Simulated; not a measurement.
# States across FeCo/CdF₂/FeCo

The density of states of FeCo/CdF₂/FeCo, layer by layer along the current (PBE). Dotted lines bound the barrier, the dashed one is the Fermi level; the scale's end colour stands for higher values too. The parts are FeCo B2 (001) sqrt2 x sqrt2, CdF2 fluorite (001) and FeCo B2 (001) sqrt2 x sqrt2. To fit on one net, parts of the stack are strained in the plane by up to 3.4 %. The barrier's end planes leave it with Cd₄F₆ in the cell rather than whole units of CdF₂. The stack stands between vacuum, so its outermost layers are free surfaces.

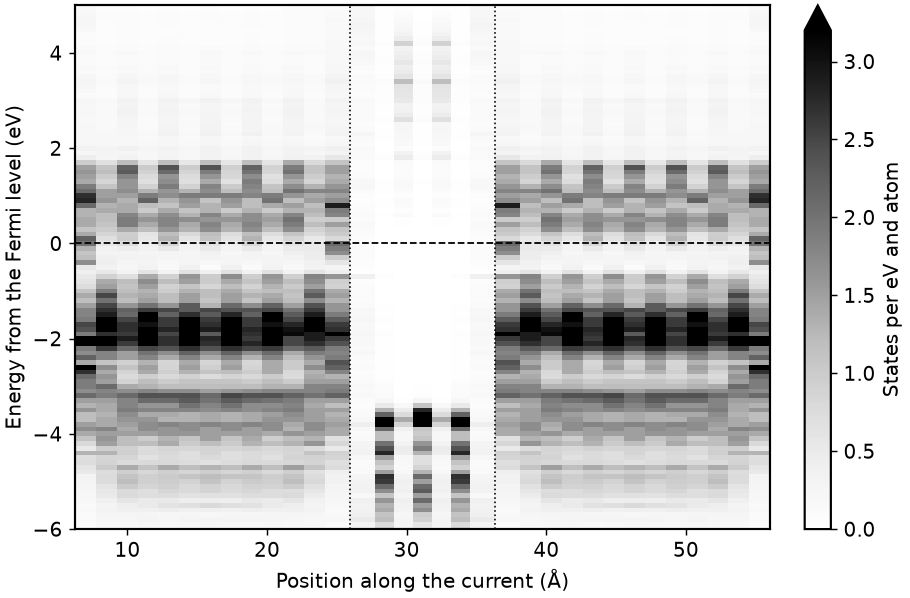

Within 0.15 eV of the Fermi level the layers inside both electrodes have about 0.46 (Co) and about 0.77 (Fe) states per eV and atom; the barrier's first layer has 0.093 (Cd), its last one 0.093 (Cd), and those between them 0.0016 to 0.016 (F) and about 0.0070 (Cd). States of a metal reach a little way into an insulator beside it; here few of them are left in the middle.

Values given without a source come from calculations.

The run (SCF, transmission and DOS, PBE, spin-polarised, Cd2Fe14Co12F3, 62 atoms, k-mesh 8×8×1, cutoff 420 eV) took 71 s on 1 × NVIDIA GB200 with 8 threads of Arm Neoverse V2, shared host.
